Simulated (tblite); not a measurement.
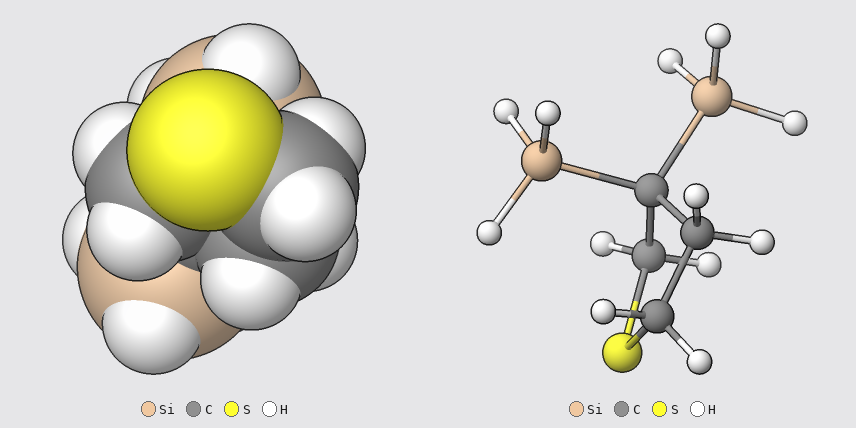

Both panels show the same species.

The computed structure is the end point of a GFN2-xTB optimisation. A GFN2-xTB frequency run at this geometry shows a minimum.

Question: Count the atoms of each element.

Answer: C4H12SSi2, 19 atoms: 4 carbon, 12 hydrogen, 1 sulfur and 2 silicon.

Question: How many bonds of each kind are drawn?

Answer: 6 Si–H, 6 C–H, 3 C–C, 2 C–Si, 2 C–S.

Question: What is the point group of this geometry?

Answer: C1.

Question: Name some functional groups or characteristic bonds that it holds.

Answer: Among them: thioether, Si–H bond.

Question: Give a SMILES string for it.

Answer: [SiH3]C1([SiH3])CCSC1

Timing: the GFN2-xTB harmonic vibrations run behind this (19 atoms in its input) took 1.4 s of wall time on one thread of Arm Neoverse N1, with a peak memory of 0.18 GiB. The host was shared, so the time is rough.
